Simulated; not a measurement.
# Interface layers in Al/LiF/Pt, part 7 of 8

Aim: how does a layer inserted at one face change the conductance of Al/LiF/Pt? The lower electrode is Al fcc(111), the upper one Pt fcc(111); the barrier is LiF rock salt(111) (Li and Li faces). In the first transport cell, after relaxation, the nearest pair of electrode and barrier is Al–Li at 2.71 Å, along the normal, at the lower face and Pt–Li at 2.42 Å, along the normal, at the upper one. Added layers are forced onto the same net, whatever their own spacing. All share a net of side 2.857 Å, which strains the lower electrode by +0.0 %, the upper one by +1.8 % and the barrier by -0.7 %, against typed lattice constants near PBE's. The first steps treat the bulk electrodes alone.

PBE DFT, plane waves, PAW files (the session's first sound run).

So far, transmission at the Fermi level (a spin, zone mean): step 5 (the open system: T(E), inserted clean, atomic planes in the barrier 9) 1.0e-6; step 6 (conductance on a fine mesh, inserted clean, atomic planes in the barrier 9) 9.7e-7. Also channels of the lower lead: step 5 1.37; step 6 1.34.

### Step 9. Conductance, inserted 2 monolayer of Co at the left face, gap between the electrodes 17.96 Å

Level of this step: PBE DFT, plane waves, PAW files; ballistic transmission by layer matching between semi-infinite leads.

The conductance of the changed junction, on the mesh and energies of the first conductance run.

The input, input.yaml:

```yaml
crystal:
  lattice:
    - [2.857, 0.0, 0.0]
    - [-1.4285, 2.4742345786, 0.0]
    - [0.0, 0.0, 64.0373199458]
  atoms:
    - { symbol: Al, position: [0.66666667, 0.33333333, 0.109311258] }
    - { symbol: Al, position: [0.0, 0.0, 0.1456568047] }
    - { symbol: Al, position: [0.33333333, 0.66666667, 0.1820023514] }
    - { symbol: Al, position: [0.66666667, 0.33333333, 0.2183478982] }
    - { symbol: Al, position: [0.0, 0.0, 0.2546934449] }
    - { symbol: Al, position: [0.33333333, 0.66666667, 0.2910389917] }
    - { symbol: Al, position: [0.66666667, 0.33333333, 0.3273845384] }
    - { symbol: Al, position: [0.0, 0.0, 0.363714271] }
    - { symbol: Co, position: [0.33333333, 0.66666667, 0.3932120778], spin: 1.7 }
    - { symbol: Co, position: [0.66666667, 0.33333333, 0.4205512556], spin: 1.7 }
    - { symbol: Li, position: [0.66666667, 0.33333333, 0.4594837718] }
    - { symbol: F, position: [0.0, 0.0, 0.477659814] }
    - { symbol: Li, position: [0.33333333, 0.66666667, 0.4961628773] }
    - { symbol: F, position: [0.66666667, 0.33333333, 0.5144638836] }
    - { symbol: Li, position: [0.0, 0.0, 0.5329289679] }
    - { symbol: F, position: [0.33333333, 0.66666667, 0.5512322954] }
    - { symbol: Li, position: [0.66666667, 0.33333333, 0.5696948173] }
    - { symbol: F, position: [0.0, 0.0, 0.5880490701] }
    - { symbol: Li, position: [0.33333333, 0.66666667, 0.6061606353] }
    - { symbol: Pt, position: [0.33333333, 0.66666667, 0.6441832808] }
    - { symbol: Pt, position: [0.66666667, 0.33333333, 0.6799452249] }
    - { symbol: Pt, position: [0.0, 0.0, 0.7150691444] }
    - { symbol: Pt, position: [0.33333333, 0.66666667, 0.7501930639] }
    - { symbol: Pt, position: [0.66666667, 0.33333333, 0.7853169835] }
    - { symbol: Pt, position: [0.0, 0.0, 0.820440903] }
    - { symbol: Pt, position: [0.33333333, 0.66666667, 0.8555648225] }
    - { symbol: Pt, position: [0.66666667, 0.33333333, 0.890688742] }
magnetization:
  spin_polarized: true
kpoints:
  mp_grid: { grid: [12, 12, 1] }
scf:
  occupations: { method: fermi_dirac, width: 0.1 }
  max_iter: 150
hamiltonian:
  xc: pbe
output:
  transmission:
    kmesh: [30, 30]
    e_range: [-0.26, 0.27]
    de: 0.0375
    leads: [[3, 4], [23, 24]]
```

Started as:

```sh
$ dft run input.yaml --threads 4 --pin off --max-ram 12288MiB --backend cpu --events-out ev --progress --plain --runs-dir out
```

Numbers of over 12 decimals in the logs are rounded to 6 here.

What it wrote:

```text
[...]
Crystal: 27 atoms, lattice volume = 452.673 Å³
Basis set: ecut = 420 eV, 8903 PW (Γ)
Bands: 152, of which v1, the nominal top of the filled ones, is band 123 counted from 1 (122 counted from 0)
Symmetry: 6 space group operations
[...]
k-points: 19 of 144 (time reversal used)
[...]
Starting moments: Σ|m| = 3.4 μB on 2 of 27 sites
[...]
SCF iter   1: F=—  HF=-119015.033071 eV  |F-HF|=—  |Δ(HF+E_count)|=         —  Δρ=5.93e-2 (↑5.53e-2 ↓5.93e-2)  dr2=7.10e3  dr2_m=4.14e-1  M=2.449 μB ∫|m|=2.630 μB  β_m=0.30  ethr=3.10e-3  ⟨swp⟩=8.1  Hψ=24826  notcnv=0  defer=61
[...]
SCF iter  17: F=-119004.266994 eV  HF=-119004.266994 eV  |F-HF|=1.16e-9  |Δ(HF+E_count)|=   2.07e-9  Δρ=3.13e-7 (↑2.52e-7 ↓3.13e-7)  dr2=1.94e-9  dr2_m=1.40e-10  M=3.162 μB ∫|m|=3.719 μB  ethr=1.43e-11  ⟨swp⟩=11.7  Hψ=21623  notcnv=0
SCF 1 converged in 17 iterations: F = -119004.266994 eV  dr2 = 1.94e-9
[...]
transmission: 985 of 9828 steps passed
transmission: 1966 of 9828 steps passed
[...]
transmission: 9828 of 9828 steps passed
SCF converged after 17 iterations
Magnetization: 3.1623 μB (124.0812 up, 120.9188 down)
Absolute magnetization: 3.7209 μB (∫|ρ↑−ρ↓|, with the PAW one-centre terms)
[...]
Per-site moments (μB) at R_I (Å): [(0.000109012, 1.176742), (0.000519629, 1.176742), (0.00102992, 1.176742), (1.0164170762195204e-5, 1.176742), (-0.000233644, 1.176742), (-0.00043705, 1.176742), (-0.00241045, 1.176401), (-0.020119, 1.034462), (1.497191, 0.992220), (1.879333, 0.992220), (-0.00776038, 0.832758), (-0.00353536, 0.832758), (-0.000139357, 0.834666), (-8.383667630174233e-5, 0.834666), (-3.4742746912128947e- [...]
Free energy (F): -119004.266994 eV
[...]
Internal energy: -119003.609252 eV  (E = F + TS)
E sigma→0 (E₀):  -119003.938123 eV
Entropy (-TS):   -0.657742 eV (-24.361 meV/atom)
Fermi energy:    9.540171 eV
[...]
--- Band table (eV; the first three rows and the last of 38) ---
  k-point 0 ↑: bands = [... 119 lower, 8.4463, 8.4463, 8.4645, 8.5408, 8.5408, 8.9832, 8.9832, 8.9874, ... 25 higher]
  k-point 1 ↑: bands = [... 119 lower, 8.2569, 8.3674, 8.4548, 8.5635, 8.6547, 8.7555, 8.9983, 9.0396, ... 25 higher]
  k-point 2 ↑: bands = [... 119 lower, 8.3551, 8.3819, 8.4704, 8.6194, 8.9524, 9.0312, 9.1832, 9.4317, ... 25 higher]
  k-point 18 ↓: bands = [... 119 lower, 9.1517, 9.2055, 9.3346, 9.3624, 9.3701, 9.8314, 9.9415, 10.1572, ... 25 higher]
--- Transmission ---
  basis      : 61 plane waves across, 54 finite elements along
  points     : 91, standing for a mesh of 30 x 30
[...]
filled         : 64.9 meV under the level at which it is neutral
    channels       : 1.341111e0 up, 1.341111e0 down
[...]
slowest decay  : 0.0534 /Å at (0.3333, 0.3000)
[...]
filled         : 30.3 meV over the level at which it is neutral
    channels       : 1.936667e0 up, 1.936667e0 down
[...]
slowest decay  : 0.0661 /Å at (0.3333, 0.3000)
  junction   : crystal 0 to crystal 1, 15.84 to 48.47 Å
    transmission   : 5.968303e-7 up, 2.258663e-7 down
[...]
resistance     : 2.0860e3 Ω µm² beyond half of each lead's own
```

Wall time 7.2 min (4 threads of Arm Neoverse V1, shared host); peak memory 2.8 GiB.

This step gave:

```yaml
transmission_at_the_fermi_level_spin_up: 5.97e-7
transmission_at_the_fermi_level_spin_down: 2.26e-7
ballistic_conductance_of_the_lower_lead: 1.44e15 S/m²
junction_conductance: 4.79e8 S/m²
error_estimates_by_source_in_the_log_s_order: 0, 1.6, 15.6, 18.4, 9.8 %
resistance_area_product_beyond_the_leads: 2086 Ω um²
```

Each spin. The transmission, zone mean by energy, zero at the Fermi level:

```
energy (eV)  transmission, up  transmission, down
     -0.260            4.4e-7              8.9e-8
     -0.223            4.7e-7              1.3e-7
     -0.185            4.9e-7              5.4e-8
     -0.147            5.2e-7              2.2e-7
     -0.110            5.5e-7              7.3e-8
     -0.072            5.8e-7              2.1e-7
     -0.035            5.9e-7              2.8e-7
      0.003            6.0e-7              2.3e-7
      0.040            6.1e-7              2.4e-7
      0.077            6.3e-7              4.4e-7
      0.115            6.7e-7              3.2e-7
      0.152            7.2e-7              1.4e-7
      0.190            7.8e-7              7.4e-7
      0.228            8.2e-7              3.6e-7
      0.265            8.6e-7              2.3e-7
```

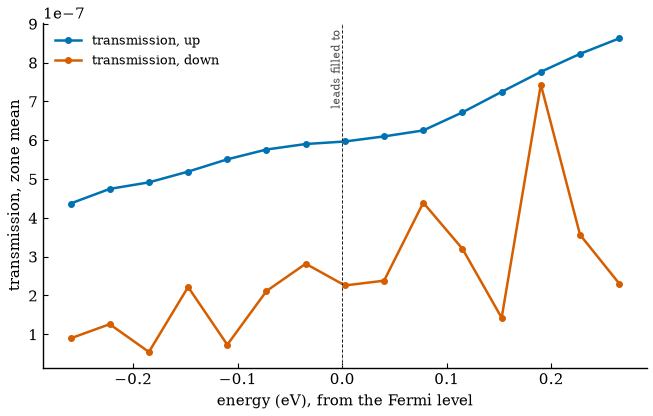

Transmission, zone mean, plotted against energy.

Each spin. The open channels, zone mean by energy, zero at the Fermi level:

```
energy (eV)  lower lead, up  upper lead, up  lower lead, down  upper lead, down
     -0.260            1.26            2.12              1.27              2.12
     -0.223            1.29            2.16              1.29              2.16
     -0.185            1.29            2.19              1.30              2.19
     -0.147            1.30            2.19              1.30              2.19
     -0.110            1.26            2.11              1.26              2.11
     -0.072            1.25            2.05              1.25              2.05
     -0.035            1.27            1.96              1.27              1.96
      0.003            1.34            1.94              1.34              1.94
      0.040            1.34            1.84              1.34              1.84
      0.077            1.33            1.64              1.34              1.64
      0.115            1.34            1.54              1.34              1.54
      0.152            1.39            1.35              1.37              1.35
      0.190            1.39            1.25              1.39              1.25
      0.228            1.37            1.20              1.38              1.20
      0.265            1.41            1.13              1.41              1.13
```

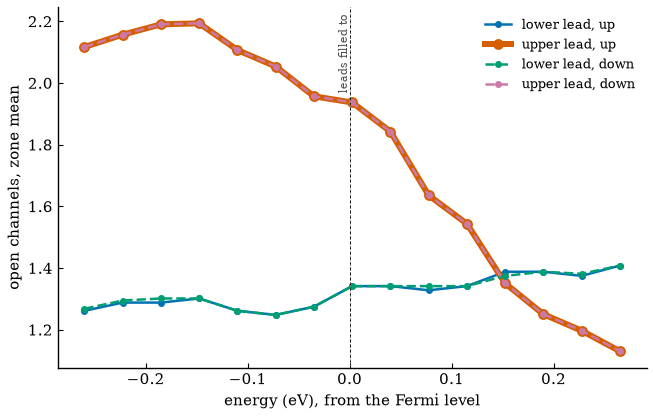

Open channels, zone mean against energy.

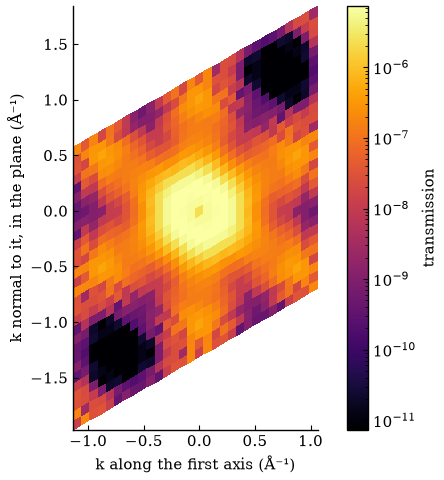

Transmission over k1 and k2. At 0.0025 eV from the Fermi level, spin up; zeros and values more than six decades under the largest are shown at that floor.

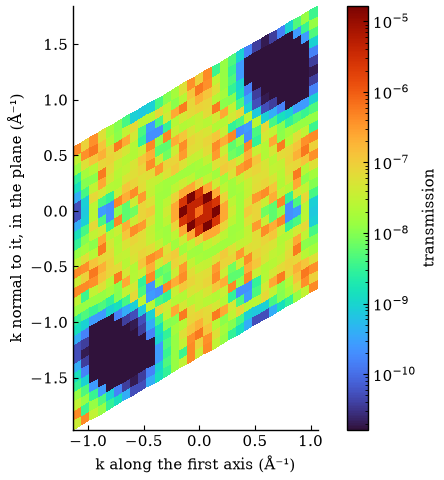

Transmission over k1 and k2. At 0.0025 eV from the Fermi level, spin dn; zeros and values more than six decades under the largest are shown at that floor.

G = 4.8e8 S/m² (1/G = 2086 Ω µm²), 0.44 times the clean junction. The largest error estimate is 18 %, from the leads' potential steps. In the worse lead the potential repeats within 14 meV, which the program lets pass, though it still puts 18 % of error on the junction's conductance through them.

### Step 10. Relaxing the interfaces, 18 atoms, spin none, inserted 1 monolayer of Pd at the left face

This step: PBE DFT, plane waves, PAW files.

System of this step: Al/1 monolayer of Pd/LiF/Pt. The cell holds 18 atoms: 4 Al, 1 Pd, 5 Li, 4 F and 4 Pt. Cell: a = 2.857 Å, b = 2.857 Å, c = 46.719 Å, α = 90.0°, β = 90.0°, γ = 120.0°. Vacuum lies along c.

The new interface needs a relaxation of its own, since bond lengths at the faces set the dipole and the overlap. A short slab in vacuum serves: only the barrier and the layers next to it are taken over, and later cells can add or drop layers in the barrier's middle. The dipole correction removes the field that unlike faces would set up across the vacuum.

The input, input.yaml:

```yaml
crystal:
  lattice:
    - [2.857, 0.0, 0.0]
    - [-1.4285, 2.4742345786, 0.0]
    - [0.0, 0.0, 46.7190168385]
  atoms:
    - { symbol: Al, position: [0.0, 0.0, 0.1712364802] }
    - { symbol: Al, position: [0.33333333, 0.66666667, 0.2211589806] }
    - { symbol: Al, position: [0.66666667, 0.33333333, 0.271081481] }
    - { symbol: Al, position: [0.0, 0.0, 0.3210039813] }
    - { symbol: Pd, position: [0.33333333, 0.66666667, 0.3653981104] }
    - { symbol: Li, position: [0.33333333, 0.66666667, 0.4236185137] }
    - { symbol: F, position: [0.66666667, 0.33333333, 0.448894891] }
    - { symbol: Li, position: [0.0, 0.0, 0.4741712684] }
    - { symbol: F, position: [0.33333333, 0.66666667, 0.4994476458] }
    - { symbol: Li, position: [0.66666667, 0.33333333, 0.5247240232] }
    - { symbol: F, position: [0.0, 0.0, 0.5500004005] }
    - { symbol: Li, position: [0.33333333, 0.66666667, 0.5752767779] }
    - { symbol: F, position: [0.66666667, 0.33333333, 0.6005531553] }
    - { symbol: Li, position: [0.0, 0.0, 0.6258295327] }
    - { symbol: Pt, position: [0.0, 0.0, 0.6834077991] }
    - { symbol: Pt, position: [0.33333333, 0.66666667, 0.731859706] }
    - { symbol: Pt, position: [0.66666667, 0.33333333, 0.7803116129] }
    - { symbol: Pt, position: [0.0, 0.0, 0.8287635198] }
kpoints:
  mp_grid: { grid: [12, 12, 1] }
scf:
  occupations: { method: fermi_dirac, width: 0.1 }
  max_iter: 150
hamiltonian:
  xc: pbe
efield:
  axis: 3
  dipole_correction: true
relax:
  f_tol: 0.04
  max_steps: 60
output:
  forces: true
```

What it wrote:

```text
[...]
Crystal: 18 atoms, lattice volume = 330.252 Å³
Basis set: ecut = 420 eV, 6469 PW (Γ), exchange–correlation on 40×40×640 points (8 copies of the dense FFT grid, shifted against one another)
Bands: 91, of which v1, the nominal top of the filled ones, is band 73 counted from 1 (72 counted from 0)
Symmetry: 6 space group operations
[...]
- { symbol: Li, position: [0.333333, 0.666667, 0.574242] }
    - { symbol: F, position: [0.666667, 0.333333, 0.599337] }
    - { symbol: Li, position: [-3.826166682729536e-17, -1.439177995267405e-17, 0.624250] }
[...]
- { symbol: Pt, position: [0.333333, 0.666667, 0.725324] }
    - { symbol: Pt, position: [0.666667, 0.333333, 0.773232] }
[...]
[key lines of the parts left out:]
SCF converged after 9 iterations
Free energy (F): -63484.207430 eV
Fermi energy:    6.745366 eV
Dipole field:    D = -0.032301 V/Å  (p = -0.058952 e·Å, saw-weighted, corrected)
Work function:   Φ+ = 5.6058 eV   Φ− = 4.0966 eV
```

It took 69 s on 4 threads; peak memory 1.2 GiB.

The steps of the relaxation:

```
step  energy less that of the first step (eV)  largest force component (eV/Å)
   1                                   0.0000                          0.7066
   2                                  -0.1422                          0.4613
   3                                  -0.1985                          0.1594
   4                                  -0.2117                          0.0582
   5                                  -0.2130                          0.0118
```

The run keeps the 6 symmetry operations that it works with, so distortions that break them were not tested.

The atoms that moved most (Å):

```
atom     dx     dy      dz  length
 Al2  0.000  0.000   0.395   0.395
 Al3  0.000  0.000   0.375   0.375
 Al1  0.000  0.000   0.375   0.375
 Al4  0.000  0.000   0.351   0.351
Pt18  0.000  0.000  -0.337   0.337
Pt15  0.000  0.000  -0.331   0.331
Pt17  0.000  0.000  -0.331   0.331
Pt16  0.000  0.000  -0.305   0.305
```

The largest force component on a free atom ends at 0.012 eV/Å. At one or more of this run's solves the program warned of density in the dipole ramp over its bound, where dipole, forces and levels can be off.

### Step 11. The open system: T(E), inserted 1 monolayer of Pd at the left face, gap between the electrodes 16.25 Å

This step: PBE DFT, plane waves, PAW files; ballistic transmission by layer matching between semi-infinite leads.

System of this step: Al/1 monolayer of Pd/LiF/Pt. The cell holds 26 atoms: 8 Al, 1 Pd, 5 Li, 4 F and 8 Pt. Cell: a = 2.857 Å, b = 2.857 Å, c = 62.307 Å, α = 90.0°, β = 90.0°, γ = 120.0°. Regions: left electrode, 8 atoms (8 Al); barrier, 10 atoms (1 Pd, 5 Li and 4 F); right electrode, 8 atoms (8 Pt). Vacuum lies along c.

A wide window again for the changed junction, to set beside the clean one.

The input, input.yaml:

```yaml
crystal:
  lattice:
    - [2.857, 0.0, 0.0]
    - [-1.4285, 2.4742345786, 0.0]
    - [0.0, 0.0, 62.3073011427]
  atoms:
    - { symbol: Al, position: [0.66666667, 0.33333333, 0.1123463843] }
    - { symbol: Al, position: [0.0, 0.0, 0.1497010982] }
    - { symbol: Al, position: [0.33333333, 0.66666667, 0.187055812] }
    - { symbol: Al, position: [0.66666667, 0.33333333, 0.2244105259] }
    - { symbol: Al, position: [0.0, 0.0, 0.2617652397] }
    - { symbol: Al, position: [0.33333333, 0.66666667, 0.2991199536] }
    - { symbol: Al, position: [0.66666667, 0.33333333, 0.3364746674] }
    - { symbol: Al, position: [0.0, 0.0, 0.3735321939] }
    - { symbol: Pd, position: [0.33333333, 0.66666667, 0.4046884292] }
    - { symbol: Li, position: [0.33333333, 0.66666667, 0.4445856057] }
    - { symbol: F, position: [0.66666667, 0.33333333, 0.463133406] }
    - { symbol: Li, position: [0.0, 0.0, 0.4822064789] }
    - { symbol: F, position: [0.33333333, 0.66666667, 0.5009566908] }
    - { symbol: Li, position: [0.66666667, 0.33333333, 0.5199853072] }
    - { symbol: F, position: [0.0, 0.0, 0.5387425195] }
    - { symbol: Li, position: [0.33333333, 0.66666667, 0.5577748573] }
    - { symbol: F, position: [0.66666667, 0.33333333, 0.5765915996] }
    - { symbol: Li, position: [0.0, 0.0, 0.595272259] }
    - { symbol: Pt, position: [0.0, 0.0, 0.6343106858] }
    - { symbol: Pt, position: [0.33333333, 0.66666667, 0.6710586134] }
    - { symbol: Pt, position: [0.66666667, 0.33333333, 0.7071577804] }
    - { symbol: Pt, position: [0.0, 0.0, 0.7432569475] }
    - { symbol: Pt, position: [0.33333333, 0.66666667, 0.7793561145] }
    - { symbol: Pt, position: [0.66666667, 0.33333333, 0.8154552816] }
    - { symbol: Pt, position: [0.0, 0.0, 0.8515544486] }
    - { symbol: Pt, position: [0.33333333, 0.66666667, 0.8876536157] }
kpoints:
  mp_grid: { grid: [12, 12, 1] }
scf:
  occupations: { method: fermi_dirac, width: 0.1 }
  max_iter: 150
hamiltonian:
  xc: pbe
output:
  transmission:
    kmesh: [18, 18]
    e_range: [-3, 3]
    de: 0.1
    leads: [[3, 4], [22, 23]]
  dos: { projected: true, e_range: [-6, 5], de: 0.05 }
  write_potential: true
  write_density: true
  volumetric_format: npy
```

What it wrote:

```text
[...]
Crystal: 26 atoms, lattice volume = 440.443 Å³
Basis set: ecut = 420 eV, 8657 PW (Γ)
Bands: 141, of which v1, the nominal top of the filled ones, is band 115 counted from 1 (114 counted from 0)
Symmetry: 6 space group operations
[...]
k-points: 19 of 144 (time reversal used)
[...]
--- Transmission ---
  basis      : 61 plane waves across, 54 finite elements along
  points     : 37, standing for a mesh of 18 x 18
[...]
channels       : 1.336420e0 a spin
[...]
slowest decay  : 0.1030 /Å at (0.3333, 0.3333)
[...]
channels       : 1.953704e0 a spin
[...]
slowest decay  : 0.1806 /Å at (0.3333, 0.3333)
  junction   : crystal 0 to crystal 1, 14.45 to 46.74 Å
    transmission   : 5.085487e-7 a spin
[...]
[key lines of the parts left out:]
SCF converged after 11 iterations
Free energy (F): -115726.420778 eV
Fermi energy:    9.618075 eV
```

It took 2.2 min on 4 threads; peak memory 2.3 GiB.

One spin. Table of transmission, zone mean by energy, zero at the Fermi level:

```
energy (eV)  transmission, zone mean
     -3.000                   1.4e-6
     -2.500                   3.2e-7
     -2.000                   1.5e-7
     -1.500                   3.6e-7
     -1.000                   3.5e-7
     -0.500                   2.9e-7
      0.000                   5.1e-7
      0.500                   8.9e-7
      1.000                   2.5e-6
      1.500                   7.5e-6
      2.000                   2.7e-5
      2.500                   2.0e-4
      2.900                  0.00461
      3.000                  0.00365
```

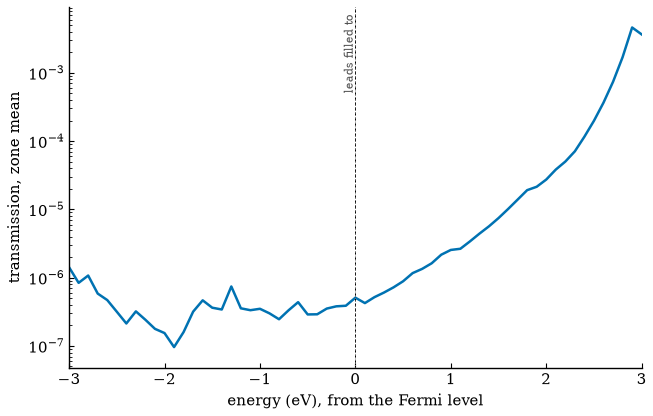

Transmission, zone mean against energy.

At the Fermi level the transmission is 5.1e-7, as a zone mean for one spin on this coarse mesh. In the worse lead the potential repeats within 18 meV, which the program lets pass.

(Continued in part 8 of 8.)

[Logs are printed without paths, hosts, clocks, repeated set-up lines and the standing remarks that a program may print on its own settings, such as how far it seeks lower states.]

[Hosts, paths, dates, database ids (printed as entryN), source tags and the programs' standing remarks are cut or masked in the printed files.]
